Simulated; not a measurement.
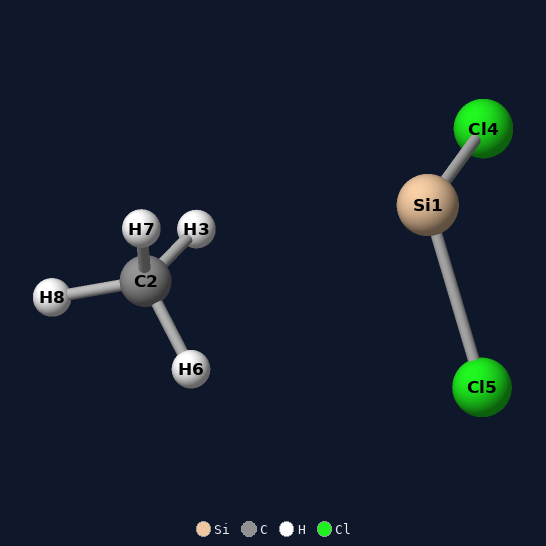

Sticks follow a distance rule. Harmonic vibrations computed with RKS PBE0-D4/def2-TZVP at a stationary point of the same level.

Minimum or transition state?

Answer. A minimum: no imaginary frequency, and the lowest mode lies at 27 cm⁻¹.

List the wavenumbers.

Answer. 18 modes: 27, 42, 44, 74, 90, 95, 197, 511, 518, 1323, 1326, 1330, 1551, 1552, 3039, 3152, 3166, 3167 cm⁻¹.

Run time: the PBE0-D4/def2-TZVP vibrational analysis behind this (8 atoms in its input) needed 87 s of wall time on 4 threads (processor not recorded). The program was a development build.
